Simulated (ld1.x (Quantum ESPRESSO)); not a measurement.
# A TM potential for Cu, from input to tests, part 2 of 2

Do these settings give a usable potential? It is generated, then checked for transferability, scattering, ghosts and hardness.

ld1.x (Quantum ESPRESSO) 7.5; LDA (PW92), scalar-relativistic. Earlier steps stand in the parts before.

**5. Cutoff and ghost test in a Bessel basis**

A separate test, outside the generator: the pseudo-atom's Hamiltonian at the reference potential is diagonalised in spherical Bessel functions j_l(qr) that vanish at 20 bohr, with q² up to the cutoff.

All-electron valence levels (Ry): 4s -0.3571, 3d -0.3913, 4p -0.0575. The lowest levels of each channel (Ry) by cutoff; the last column sums, over occupied levels, occupation times the distance from the level at 400 Ry. A positive value at high cutoff is not a bound level.

| cutoff (Ry) | s #1 | s #2 | d #1 | p #1 | f #1 | Σ f·Δε (mRy) |
| --- | --- | --- | --- | --- | --- | --- |
| 8 | -17.2703 | -0.3505 | 0.0661 | -0.0574 | 0.1138 | 4579.9 |
| 15 | -19.6412 | -0.3548 | 0.0661 | -0.0574 | 0.1138 | 4575.6 |
| 25 | -21.4033 | -0.3565 | 0.0660 | -0.0574 | 0.1138 | 4573.7 |
| 40 | -22.0568 | -0.3570 | 0.0660 | -0.0574 | 0.1138 | 4572.8 |
| 55 | -22.1705 | -0.3571 | 0.0659 | -0.0574 | 0.1138 | 4571.9 |
| 90 | -22.1920 | -0.3571 | 0.0640 | -0.0574 | 0.1138 | 4552.8 |
| 120 | -22.1932 | -0.3571 | -0.2099 | -0.0574 | 0.1138 | 1813.7 |
| 180 | -22.1937 | -0.3571 | -0.3877 | -0.0574 | 0.1138 | 36.0 |
| 200 | -22.1937 | -0.3571 | -0.3906 | -0.0574 | 0.1138 | 6.5 |
| 260 | -22.1937 | -0.3571 | -0.3910 | -0.0574 | 0.1138 | 2.4 |
| 400 | -22.1937 | -0.3571 | -0.3913 | -0.0574 | 0.1138 | 0.0 |

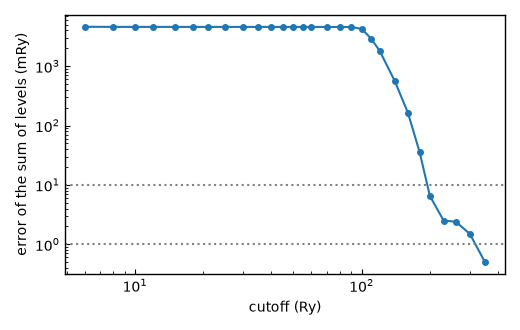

Occupation-weighted error of the valence levels against the cutoff; the dotted lines mark 10 and 1 mRy.

The sum stays within 10 mRy from 200 Ry and within 1 mRy only somewhere over 300 Ry. The sum leaves out empty levels, which can need more. Ghost test: ghost state, bound below the all-electron valence or empty levels of the same l: s at -302.0 eV.

**6. What came out**

The summary covers parts 1 to 2.

| quantity | value |
| --- | --- |
| cutoffs for 10 and 1 mRy, occupied levels | 200 Ry and over 300 Ry |
| bound ghosts | s at -301.96 eV |
| largest test error (AE − PS), unpolarised tests | -336 meV, for 3d9 4s2 4p0 (4 tests unsolved) |
| largest phase difference near zero energy, channels read | 0.202 rad |

What this shows: It has a bound ghost (s), a state that the atom doesn't have, and that rules the file out. The worst unpolarised test, 3d9 4s2 4p0, is off by 336 meV on 2.0 eV; by total energies transferability rates as poor. Of the tests 4 gave no usable energy difference, which is a warning in itself. The potential is very hard: the looser tolerance needs 200 Ry. The tighter tolerance needs over 300 Ry, and converged work needs a cutoff nearer that. The slowest occupied level is 3d: taken alone it needs 200 Ry to come within 1 mRy, against 25 Ry for 4s. Near zero energy the largest phase difference among the channels read is 0.20 rad, in the d channel. All of this concerns the isolated atom, not yet a solid.

Time and hardware: the calculation behind this took 1.7 s of wall time on one thread of Arm Neoverse V1. The machine was shared with other jobs, which can slow a run.
